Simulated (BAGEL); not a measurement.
**RI-MP2/6-311+G(d,p) (density fitting with tzvpp-jkfit) run of SiF2 (SMILES F[Si]F)**

What is the energy difference between two shapes of SiF2 at RI-MP2/6-311+G** (density fitting with tzvpp-jkfit)? 

Program for the calculation: BAGEL 1.2.2.

5 further runs of the same task are left out: 1 that didn't finish, 4 set aside as unsound or not needed.

## Step 1: The molecule

SiF2: 3 atoms, total charge 0, spin state singlet. As SMILES, `F[Si]F`. The coordinates come from a PBE0-D4/def2-TZVP relaxation.

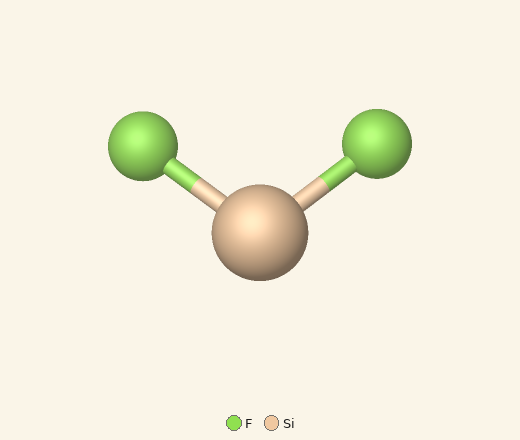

Viewed from a chosen angle; fluorine green, silicon light orange.

## Step 2: Energy and gradient at RI-MP2/6-311+G(d,p) (density fitting with tzvpp-jkfit)

Contents of input.json:

```json
{ "bagel" : [

{
  "title" : "molecule",
  "basis" : "6-311+gss.json",
  "df_basis" : "tzvpp-jkfit",
  "geometry" : [
    { "atom" : "F", "xyz" : [     0.31426145,     2.35611053,     0.43350317 ] },
    { "atom" : "Si", "xyz" : [    -1.12419807,    -0.08768329,    -0.62379859 ] },
    { "atom" : "F", "xyz" : [     0.80993662,    -2.26842724,     0.19029542 ] }
  ]
},

{
  "title" : "force",
  "method" : [
    { "title" : "mp2", "ncore" : 7 }
  ]
}

]}
```

The basis set 6-311+G** is read from a file made from the Basis Set Exchange's data (not shown).

Started as:

```sh
$ BAGEL_NUM_THREADS=1 BAGEL input.json > input.out
```

What it wrote:

```text
* using 1 threads per process

  ===============================================================
  ===============================================================

  *** Geometry ***

  { "atom" : "F", "xyz" : [      0.314261,      2.356111,      0.433503 ] },
  { "atom" : "Si", "xyz" : [     -1.124198,     -0.087683,     -0.623799 ] },
  { "atom" : "F", "xyz" : [      0.809937,     -2.268427,      0.190295 ] },

  Number of auxiliary basis functions:      282

  Since a DF basis is specified, we compute 2- and 3-index integrals:
    o Being stored without compression. Storage requirement is 0.012 GB

  Number of basis functions:       74
  Number of electrons      :       32

    * METHOD: MOLECULE                             0.06

  The gradients will be computed analytically.

  *** RHF ***

  === Nuclear Repulsion ===
   100.6584137578

      * DIIS with orbital gradients will be used.

  === RHF iteration (6-311+gss.json) ===
      0       -487.58393242          0.04572235           0.02
      1       -487.76220054          0.03735216           0.02
      2       -487.95929556          0.00208416           0.02
      3       -487.96145382          0.00043488           0.02
      4       -487.96158089          0.00014413           0.02
      5       -487.96159259          0.00003063           0.02
      6       -487.96159302          0.00000510           0.02
      7       -487.96159303          0.00000112           0.02
      8       -487.96159303          0.00000046           0.02
      9       -487.96159303          0.00000013           0.02
     10       -487.96159303          0.00000004           0.02
     11       -487.96159303          0.00000001           0.02
     12       -487.96159303          0.00000000           0.02
    * SCF iteration converged.

    * Permanent dipole moment:
           (    0.528852,     0.041234,     0.293450) a.u.

  === DF-MP2 calculation ===

    * freezing 7 orbitals

      MP2 correlation energy:   -0.4957670207

    * Permanent dipole moment: MP2 unrelaxed
           (    0.511216,     0.039859,     0.283663) a.u.

  === Z-vector iteration ===

      0     0.00057715849839           0.00
      1     0.00018559561627           0.00
      2     0.00004761153913           0.01
      3     0.00001378650222           0.00
      4     0.00000327659369           0.00
      5     0.00000058641982           0.00
      6     0.00000009541354           0.00
      7     0.00000001705594           0.00
      8     0.00000000279874           0.00

    * Permanent dipole moment: MP2 relaxed
           (    0.490598,     0.038251,     0.272223) a.u.

  * Nuclear energy gradient

    o Atom   0
        x         -0.0069234896
        y         -0.0119927304
        z         -0.0051145385
    o Atom   1
        x          0.0162785932
        y          0.0012734346
        z          0.0090331358
    o Atom   2
        x         -0.0093551036
        y          0.0107192958
        z         -0.0039185973

    * METHOD: FORCE                                0.87

  ===============================================================
```

Run time: 1.5 s. Hardware: 1 thread of AMD EPYC 9R14 (Zen 4), shared host; peak memory 0.14 GiB.

## Step 3: The distorted shape, same level

Contents of input.json:

```json
{ "bagel": [

{
  "title": "molecule",
  "basis": "6-311+gss.json",
  "df_basis": "tzvpp-jkfit",
  "angstrom": false,
  "geometry": [
    { "atom": "F", "xyz": [  0.07139952,  2.11701293,  0.75118125 ] },
    { "atom": "Si", "xyz": [ -1.09695956, -0.29916632, -0.56840127 ] },
    { "atom": "F", "xyz": [  0.68320969, -2.15101667,  0.29632417 ] }
  ]
},
{
  "title": "force",
  "method": [
    {
      "title": "mp2",
      "ncore": 7
    }
  ]
}

]}
```

The basis set 6-311+G** is read from a file made from the Basis Set Exchange's data (not shown).

Started as:

```sh
$ BAGEL_NUM_THREADS=1 BAGEL input.json > input.out
```

What it wrote:

```text
* using 1 threads per process

  ===============================================================
  ===============================================================

  *** Geometry ***

  { "atom" : "F", "xyz" : [      0.071400,      2.117013,      0.751181 ] },
  { "atom" : "Si", "xyz" : [     -1.096960,     -0.299166,     -0.568401 ] },
  { "atom" : "F", "xyz" : [      0.683210,     -2.151017,      0.296324 ] },

  Number of auxiliary basis functions:      282

  Since a DF basis is specified, we compute 2- and 3-index integrals:
    o Being stored without compression. Storage requirement is 0.012 GB

  Number of basis functions:       74
  Number of electrons      :       32

    * METHOD: MOLECULE                             0.06

  The gradients will be computed analytically.

  *** RHF ***

  === Nuclear Repulsion ===
   107.3013475470

      * DIIS with orbital gradients will be used.

  === RHF iteration (6-311+gss.json) ===
      0       -487.58585759          0.04457652           0.02
      1       -487.77614402          0.03386467           0.02
      2       -487.93611192          0.00197875           0.02
      3       -487.93774569          0.00077672           0.02
      4       -487.93789700          0.00021583           0.02
      5       -487.93791835          0.00005415           0.02
      6       -487.93791975          0.00001322           0.02
      7       -487.93791981          0.00000301           0.02
      8       -487.93791981          0.00000135           0.02
      9       -487.93791981          0.00000041           0.02
     10       -487.93791981          0.00000012           0.02
     11       -487.93791981          0.00000006           0.02
     12       -487.93791981          0.00000001           0.02
     13       -487.93791981          0.00000000           0.02
    * SCF iteration converged.

    * Permanent dipole moment:
           (    0.233152,     0.318918,     0.229524) a.u.

  === DF-MP2 calculation ===

    * freezing 7 orbitals

      MP2 correlation energy:   -0.4888371979

    * Permanent dipole moment: MP2 unrelaxed
           (    0.222008,     0.314096,     0.220712) a.u.

  === Z-vector iteration ===

      0     0.00050380493642           0.00
      1     0.00016129649876           0.00
      2     0.00003922393225           0.00
      3     0.00001209711417           0.00
      4     0.00000389252477           0.00
      5     0.00000118205363           0.00
      6     0.00000023997850           0.00
      7     0.00000004991860           0.01
      8     0.00000001285633           0.00
      9     0.00000000198586           0.00

    * Permanent dipole moment: MP2 relaxed
           (    0.222433,     0.301604,     0.218423) a.u.

  * Nuclear energy gradient

    o Atom   0
        x         -0.0088592663
        y         -0.0336662639
        z         -0.0131837041
    o Atom   1
        x          0.1356802454
        y         -0.1083326961
        z          0.0727019549
    o Atom   2
        x         -0.1268209790
        y          0.1419989600
        z         -0.0595182508

    * METHOD: FORCE                                0.89

  ===============================================================
```

It took 1.6 s on 1 thread of AMD EPYC 9R14 (Zen 4), shared host; peak memory 0.14 GiB.

## Step 4: Summary of results

At RI-MP2/6-311+G** (density fitting with tzvpp-jkfit), 7 core orbitals frozen:

| quantity | value |
| --- | --- |
| first shape: total energy | -488.45736 Eh |
| first shape: dipole moment (of the density that the program reports) | 1.43 D |
| first shape: correlation energy (7 core orbitals frozen) | -495.8 mEh |
| first shape: largest force on an atom | 0.960 eV/Å |
| distorted shape: total energy | -488.42676 Eh |
| distorted shape: dipole moment (of the density that the program reports) | 1.10 D |
| distorted shape: correlation energy (7 core orbitals frozen) | -488.8 mEh |
| distorted shape: largest force on an atom | 10.257 eV/Å |
| energy change with the atoms displaced | 0.833 eV |

With the atoms displaced the energy rises by 0.83 eV (19.2 kcal/mol). The first shape isn't relaxed at this level, so the change isn't measured from a minimum. The largest force (first shape) is 0.96 eV/Å: the shape isn't a stationary point for this species at this level.
